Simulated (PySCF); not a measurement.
Run report: C₄H₆Si, geometry relaxation

The run: geometry relaxation of C₄H₆Si, SMILES C1=C[SiH2]C=C1. Method and program: PBE0/pcSseg-1 tight geometry optimisation and Hessian, gas phase (PySCF 2.14.0).

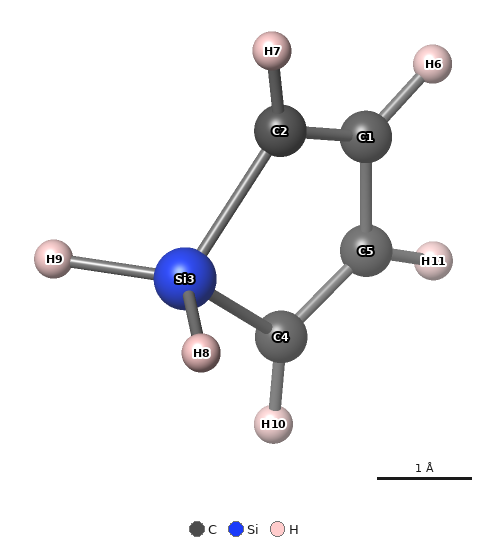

*The input geometry (ball-and-stick view, seen at a tilt; atoms are numbered from 1 in the order of the input).*

Bond lengths as drawn: C–C 1.34 to 1.46 Å, C–H 1.08 Å, C–Si 1.89 Å and H–Si 1.46 Å.

## Key numbers

- outcome: converged
- wavenumbers, lowest and highest: 246 and 3225 cm⁻¹
- hardware: 1 CPU thread, shared host
- wall time: 9.2 min
- peak memory: 0.57 GiB

## Input file
```
{"job": {"xc": "PBE0", "basis": "pcSseg-1", "grid": 2, "temperatures": [100, 350], "kind": "geom"}, "charge": 0, "multiplicity": 1}
C      1.024139    -0.869216     0.050323
C     -0.241570    -1.284801     0.175405
Si    -1.403180     0.196013     0.041293
C      0.104983     1.306626    -0.187204
C      1.215403     0.560965    -0.149965
H      1.886610    -1.521128     0.088717
H     -0.495088    -2.320779     0.327144
H     -2.273855     0.147378    -1.134343
H     -2.146300     0.467630     1.272530
H      0.132983     2.374042    -0.330220
H      2.217572     0.953953    -0.257536
```

The first line tells a small driver script what to run in PySCF; the rest is the geometry in Å.

Run as:
```bash
OMP_NUM_THREADS=1 python <driver script> task.json out
```

## Log
```
step   0  E = -12112.7881919 eV  max force = 1.50924
step   1  E = -12112.8572241 eV  max force = 0.14170
step   2  E = -12112.8598332 eV  max force = 0.02589
step   3  E = -12112.8599641 eV  max force = 0.01010
step   4  E = -12112.8599783 eV  max force = 0.00124
step   5  E = -12112.8599783 eV  max force = 0.00124
step   6  E = -12112.8599783 eV  max force = 0.00019
harmonic wavenumbers (cm-1): 246.0 377.7 498.3 547.6 626.5 679.8 704.5 740.0 759.9 772.8 889.1 938.5 968.2 1004.7 1008.2 1109.8 1119.6 1304.1 1368.2 1570.8 1637.7 2240.5 2243.6 3161.7 3175.9 3223.8 3225.2
```

## Trajectory as extended XYZ (Å, eV, eV/Å), 7 frames, from step=0 to step=6
```
11
Properties=species:S:1:pos:R:3:forces:R:3 step=0 energy=-12112.78819
C     1.0241   -0.8692    0.0503   -0.1570  -0.2236   0.0363
C    -0.2416   -1.2848    0.1754   -0.5524  -0.1895   0.0544
Si   -1.4032    0.1960    0.0413    1.5092  -0.2101  -0.0533
C     0.1050    1.3066   -0.1872   -0.4824   0.3350  -0.0209
C     1.2154    0.5610   -0.1500   -0.0923   0.2582  -0.0281
H     1.8866   -1.5211    0.0887    0.1865  -0.2713   0.0273
H    -0.4951   -2.3208    0.3271   -0.0147  -0.3865   0.0512
H    -2.2739    0.1474   -1.1343   -0.3841   0.0070  -0.3216
H    -2.1463    0.4676    1.2725   -0.3499   0.0957   0.3504
H     0.1330    2.3740   -0.3302    0.0864   0.3750  -0.0547
H     2.2176    0.9540   -0.2575    0.2506   0.2100  -0.0409
11
Properties=species:S:1:pos:R:3:forces:R:3 step=1 energy=-12112.85722
C     1.0128   -0.8784    0.0526    0.0315  -0.0846   0.0093
C    -0.2510   -1.3205    0.1796    0.0023   0.1417  -0.0192
Si   -1.3548    0.1892    0.0393   -0.1282   0.0177   0.0009
C     0.1052    1.3433   -0.1933   -0.0352  -0.1381   0.0216
C     1.2069    0.5731   -0.1507    0.0524   0.0730  -0.0138
H     1.8835   -1.5359    0.0926   -0.0142   0.0225  -0.0022
H    -0.4849   -2.3707    0.3316   -0.0222   0.0231  -0.0016
H    -2.2996    0.1536   -1.1183    0.0816  -0.0103   0.0064
H    -2.1703    0.4689    1.2601    0.0791  -0.0117  -0.0091
H     0.1555    2.4189   -0.3391   -0.0275  -0.0156   0.0040
H     2.2185    0.9693   -0.2583   -0.0196  -0.0176   0.0037
11
Properties=species:S:1:pos:R:3:forces:R:3 step=2 energy=-12112.85983
C     1.0122   -0.8791    0.0525    0.0102   0.0026  -0.0010
C    -0.2535   -1.3143    0.1790   -0.0015   0.0058  -0.0009
Si   -1.3595    0.1898    0.0394    0.0259  -0.0034   0.0002
C     0.1011    1.3380   -0.1922   -0.0032  -0.0053   0.0005
C     1.2065    0.5738   -0.1509    0.0091  -0.0052   0.0005
H     1.8811   -1.5375    0.0929   -0.0008   0.0021  -0.0004
H    -0.4937   -2.3631    0.3314   -0.0029   0.0105  -0.0014
H    -2.2822    0.1494   -1.1313   -0.0145   0.0039   0.0130
H    -2.1519    0.4682    1.2716   -0.0152   0.0000  -0.0125
H     0.1450    2.4140   -0.3375   -0.0057  -0.0094   0.0018
H     2.2166    0.9715   -0.2586   -0.0014  -0.0017   0.0003
11
Properties=species:S:1:pos:R:3:forces:R:3 step=3 energy=-12112.85996
C     1.0142   -0.8794    0.0525   -0.0030   0.0068  -0.0009
C    -0.2520   -1.3133    0.1787   -0.0051  -0.0089   0.0014
Si   -1.3587    0.1897    0.0393    0.0027  -0.0005  -0.0002
C     0.1023    1.3366   -0.1922   -0.0027   0.0101  -0.0010
C     1.2085    0.5735   -0.1510   -0.0048  -0.0058   0.0010
H     1.8828   -1.5380    0.0929    0.0013  -0.0022   0.0001
H    -0.4941   -2.3614    0.3311    0.0017  -0.0025   0.0001
H    -2.2870    0.1507   -1.1270    0.0029  -0.0006  -0.0018
H    -2.1569    0.4682    1.2677    0.0031  -0.0002   0.0020
H     0.1442    2.4124   -0.3373    0.0022   0.0019  -0.0002
H     2.2183    0.9716   -0.2586    0.0017   0.0018  -0.0003
11
Properties=species:S:1:pos:R:3:forces:R:3 step=4 energy=-12112.85998
C     1.0137   -0.8792    0.0525   -0.0001  -0.0007   0.0000
C    -0.2524   -1.3138    0.1788    0.0002   0.0012  -0.0003
Si   -1.3585    0.1897    0.0393    0.0001   0.0000   0.0000
C     0.1021    1.3372   -0.1922   -0.0002  -0.0012   0.0003
C     1.2079    0.5736   -0.1509    0.0001   0.0008  -0.0001
H     1.8823   -1.5378    0.0929    0.0000   0.0002  -0.0002
H    -0.4939   -2.3620    0.3312    0.0000  -0.0004  -0.0001
H    -2.2861    0.1505   -1.1275    0.0000   0.0000  -0.0001
H    -2.1559    0.4682    1.2682    0.0001  -0.0001   0.0003
H     0.1446    2.4130   -0.3374    0.0000   0.0004   0.0001
H     2.2179    0.9715   -0.2586   -0.0001  -0.0001   0.0000
11
Properties=species:S:1:pos:R:3:forces:R:3 step=5 energy=-12112.85998
C     1.0137   -0.8792    0.0525   -0.0001  -0.0007   0.0000
C    -0.2524   -1.3138    0.1788    0.0002   0.0012  -0.0003
Si   -1.3585    0.1897    0.0393    0.0001   0.0000   0.0000
C     0.1021    1.3372   -0.1922   -0.0002  -0.0012   0.0003
C     1.2079    0.5736   -0.1509    0.0001   0.0008  -0.0001
H     1.8823   -1.5378    0.0929    0.0000   0.0002  -0.0002
H    -0.4939   -2.3620    0.3312    0.0000  -0.0004  -0.0001
H    -2.2861    0.1505   -1.1275    0.0000   0.0000  -0.0001
H    -2.1559    0.4682    1.2682    0.0001  -0.0001   0.0003
H     0.1446    2.4130   -0.3374    0.0000   0.0004   0.0001
H     2.2179    0.9715   -0.2586   -0.0001  -0.0001   0.0000
11
Properties=species:S:1:pos:R:3:forces:R:3 step=6 energy=-12112.85998
C     1.0137   -0.8792    0.0525    0.0000   0.0000  -0.0001
C    -0.2524   -1.3138    0.1787    0.0000   0.0000  -0.0001
Si   -1.3585    0.1897    0.0393    0.0000   0.0000   0.0001
C     0.1021    1.3372   -0.1922    0.0000   0.0000   0.0001
C     1.2079    0.5736   -0.1509    0.0000   0.0000   0.0000
H     1.8824   -1.5378    0.0929    0.0000   0.0000  -0.0002
H    -0.4939   -2.3620    0.3312    0.0001   0.0000  -0.0002
H    -2.2861    0.1505   -1.1276    0.0000   0.0001   0.0001
H    -2.1559    0.4682    1.2682    0.0000  -0.0001   0.0001
H     0.1446    2.4130   -0.3374   -0.0001   0.0000   0.0002
H     2.2179    0.9715   -0.2586    0.0000   0.0001   0.0000
```

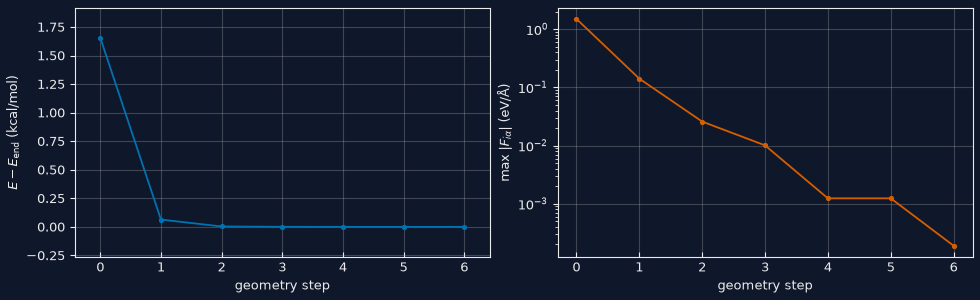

*Progress of the relaxation, step by step (steps are counted from 0).*

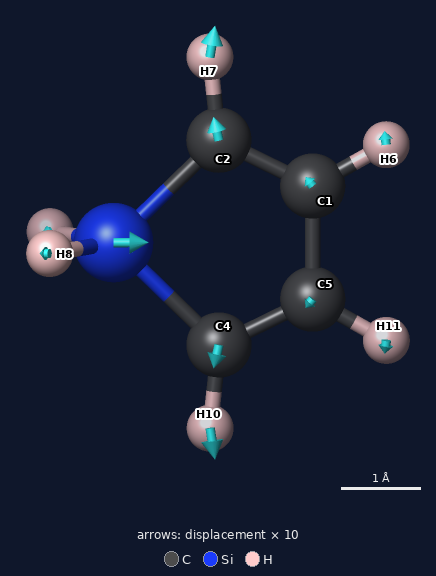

*The starting structure with the displacements as teal arrows, magnified 10 times (ball-and-stick view, seen on its broad side). The two geometries are laid on each other by the best rigid fit.*

The largest move after the best rigid fit is that of Si3, 0.045 Å. Largest moves by element: Si 0.045 Å, H 0.041 Å, C 0.031 Å. Among the contacts that change: Si3–H8 1.464 → 1.491 Å, C1–C5 1.457 → 1.480 Å, C2–Si3 1.887 → 1.872 Å, C1–H6 1.082 → 1.091 Å. Among the angles that change: H8–Si3–H9 112.3° → 108.5°, C2–Si3–C4 88.8° → 92.3°, Si3–C4–C5 109.4° → 106.8°. Over 6 geometry steps the energy falls by 1.66 kcal/mol. The largest force component goes from 1.5 to 0.00019 eV/Å. (Atoms are counted from 1 in the order of the input.)

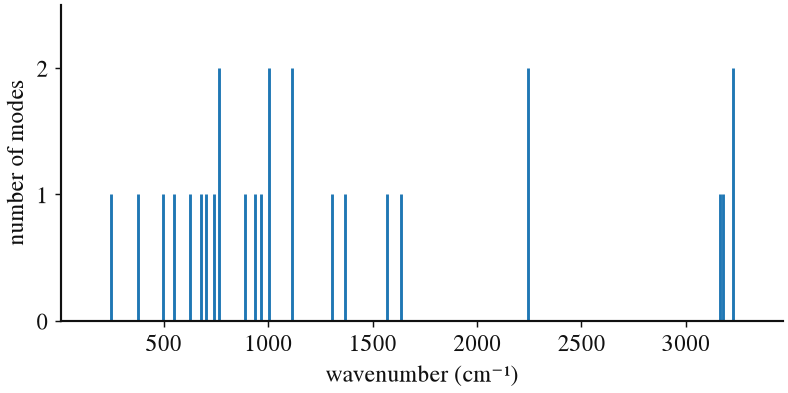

*Harmonic vibrational wavenumbers from the force constants; neighbouring modes closer than 14 cm⁻¹ are counted in one stick.*

27 modes from 246 to 3225 cm⁻¹, none imaginary.

Hardware: one thread of Intel Xeon Platinum 8488C. The machine was shared with other jobs.
